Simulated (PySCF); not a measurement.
# Two runs on C₂HF₅

System: C₂HF₅ (pentafluoroethane).
Method of run A: TDDFT BHandHLYP/def2-SVPD, vertical, gas phase, core orbitals frozen in the response (PySCF 2.14.0).

The geometry comes from this level: PBE0-D3(BJ)/def2-SVP. Text and figures count atoms from 1; the logs count them from 0 in places.

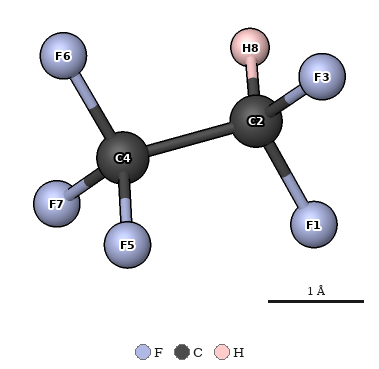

Figure 1. The structure (ball-and-stick view, seen at a tilt; atoms are numbered from 1 in the order of the input).

**The input, run A**
```
{"job": {"kind": "uv", "xc": "BHandHLYP", "basis": "def2-SVPD", "ip": true}, "charge": 0, "multiplicity": 1}
F     -0.090836    -1.731716     0.183181
C      0.349673    -0.594849    -0.369516
F      1.668664    -0.486444    -0.171230
C     -0.351250     0.586835     0.303370
F     -0.093376     0.624865     1.601418
F      0.060637     1.723826    -0.248935
F     -1.663923     0.481189     0.127936
H      0.134543    -0.597140    -1.452361
```

The first line tells a small driver script what to run in PySCF; the rest is the geometry in Å.

Hardware: 1 CPU thread, shared host.

**Output (run A)**
```
coarse grid: 8224 points
cycle   1  E = -575.1409133449  dE =  1.279e+00  |g| = 1.069e+00  |ddm| = 3.197e+00
cycle   2  E = -575.1046726004  dE =  3.624e-02  |g| = 1.232e+00  |ddm| = 1.680e+00
cycle   3  E = -575.3477150013  dE = -2.430e-01  |g| = 6.262e-02  |ddm| = 8.999e-01
cycle   4  E = -575.3483475648  dE = -6.326e-04  |g| = 2.222e-02  |ddm| = 7.289e-02
cycle   5  E = -575.3484406623  dE = -9.310e-05  |g| = 5.206e-03  |ddm| = 2.313e-02
cycle   6  E = -575.3484449990  dE = -4.337e-06  |g| = 1.850e-03  |ddm| = 5.043e-03
final grid: 85808 points
cycle   7  E = -575.3949317974  dE = -1.427e-05  |g| = 3.393e-03  |ddm| = 2.957e-02
cycle   8  E = -575.3949315380  dE =  2.595e-07  |g| = 3.710e-03  |ddm| = 5.112e-03
cycle   9  E = -575.3949336473  dE = -2.109e-06  |g| = 1.121e-04  |ddm| = 2.365e-03
cycle  10  E = -575.3949336499  dE = -2.590e-09  |g| = 6.245e-05  |ddm| = 2.074e-04
cycle  11  E = -575.3949336506  dE = -7.294e-10  |g| = 1.310e-05  |ddm| = 7.087e-05
converged SCF energy = -575.3949336506

Static polarisability (au): isotropic 29.317, principal 28.642 29.524 29.786

Singlet excitations
state   eV       nm        f      main configurations
  1  10.7149    115.7   0.05147   H->L 0.84, H->L+1 0.08
  2  11.0583    112.1   0.00073   H->L+2 0.78, H->L+9 0.10
  3  11.6947    106.0   0.01225   H->L+3 0.42, H->L+1 0.33, H->L 0.10
  4  12.1675    101.9   0.04336   H->L+3 0.47, H->L+1 0.43
  5  12.7440     97.3   0.01686   H-1->L 0.73, H-1->L+1 0.09
  6  12.7511     97.2   0.00140   H-2->L 0.47, H-1->L+2 0.20
  7  13.1502     94.3   0.10669   H->L+4 0.57, H->L+10 0.11, H-2->L+2 0.08
  8  13.1899     94.0   0.00007   H-3->L 0.69
  9  13.2256     93.7   0.01846   H-2->L 0.30, H-1->L+2 0.27, H-4->L 0.15
 10  13.2827     93.3   0.02224   H-2->L+2 0.45, H-1->L 0.11, H-3->L+2 0.08

Triplet excitations (Tamm-Dancoff, eV): 10.1668 10.4210 11.0928 11.8326
Vertical ionisation energy (delta-SCF) = 13.9439 eV
```

Run B used a changed input.

**The two runs side by side**

```tsv
quantity	run A	run B
outcome	converged	converged
total energy (hartree)	−575.394934	−575.325592
HOMO (eV)	−12.58	−13.49
LUMO (eV)	0.97	2.21
dipole moment (D)	1.66	1.57
lowest excitation (eV)	10.71	10.39
SCF iterations	11	12
strongest computed line (eV)	13.15	12.29
basis functions	163	163
wall time (shared host)	37 s	46 s
```

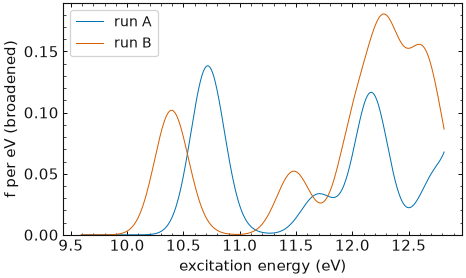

Figure 2. Absorption of the two runs from their computed states, each broadened by a Gaussian of 0.35 eV full width; the range ends where the shorter list of states ends.

What was changed in the input?

The change (lines with − go, lines with + come):
```diff
-"xc": "BHandHLYP"
+"xc": "LC-wPBE"
```

The total energies belong to different methods, so their difference says nothing on which is more stable or more accurate. The HOMO goes from −12.58 to −13.49 eV. The LUMO goes from 0.97 to 2.21 eV. The dipole moment goes from 1.66 to 1.57 D. The lowest excitation goes from 10.71 to 10.39 eV. The strongest computed line goes from 13.15 to 12.29 eV (the strongest in each run, whichever transition that is). The functional changes from BHandHLYP to LC-wPBE. The SCF takes 12 iterations against 11.

**Output (run B)**
```
coarse grid: 8224 points
cycle   1  E = -574.9730569667  dE =  1.370e+00  |g| = 1.161e+00  |ddm| = 3.140e+00
cycle   2  E = -574.9702804836  dE =  2.776e-03  |g| = 1.283e+00  |ddm| = 1.772e+00
cycle   3  E = -575.2230511481  dE = -2.528e-01  |g| = 7.584e-02  |ddm| = 9.107e-01
cycle   4  E = -575.2239688428  dE = -9.177e-04  |g| = 2.043e-02  |ddm| = 8.445e-02
cycle   5  E = -575.2240868136  dE = -1.180e-04  |g| = 6.281e-03  |ddm| = 3.466e-02
cycle   6  E = -575.2240890385  dE = -2.225e-06  |g| = 2.563e-03  |ddm| = 7.492e-03
final grid: 85808 points
cycle   7  E = -575.3255517101  dE = -4.402e-05  |g| = 1.663e-02  |ddm| = 5.382e-02
cycle   8  E = -575.3255470023  dE =  4.708e-06  |g| = 1.790e-02  |ddm| = 1.978e-02
cycle   9  E = -575.3255919573  dE = -4.495e-05  |g| = 4.933e-04  |ddm| = 1.048e-02
cycle  10  E = -575.3255920019  dE = -4.462e-08  |g| = 1.915e-04  |ddm| = 5.874e-04
cycle  11  E = -575.3255920088  dE = -6.879e-09  |g| = 6.261e-05  |ddm| = 2.211e-04
cycle  12  E = -575.3255920094  dE = -6.492e-10  |g| = 1.225e-05  |ddm| = 5.139e-05
converged SCF energy = -575.3255920094

Static polarisability (au): isotropic 30.701, principal 29.897 30.976 31.230

Singlet excitations
state   eV       nm        f      main configurations
  1  10.3924    119.3   0.03764   H->L 0.69, H->L+1 0.14
  2  10.6176    116.8   0.00105   H->L+2 0.66, H->L+6 0.13, H->L+9 0.11
  3  11.4789    108.0   0.01937   H->L+3 0.45, H->L 0.15, H->L+1 0.14
  4  12.0041    103.3   0.02608   H->L+1 0.37, H->L+3 0.28, H-2->L 0.15
  5  12.0931    102.5   0.00643   H-1->L 0.40, H-2->L+2 0.14, H-3->L 0.11
  6  12.2908    100.9   0.05642   H-2->L 0.38, H-2->L+1 0.12, H-1->L+2 0.09
  7  12.5410     98.9   0.00011   H-3->L 0.39, H-4->L 0.13
  8  12.5809     98.5   0.00030   H-1->L 0.23, H-4->L 0.22, H-3->L 0.09
  9  12.6215     98.2   0.04757   H-1->L+2 0.37, H->L+4 0.16
 10  12.8147     96.8   0.01156   H-2->L+2 0.21, H-6->L 0.14

Triplet excitations (Tamm-Dancoff, eV): 9.8112 9.9230 10.8047 11.5668
Vertical ionisation energy (delta-SCF) = 13.5600 eV
```
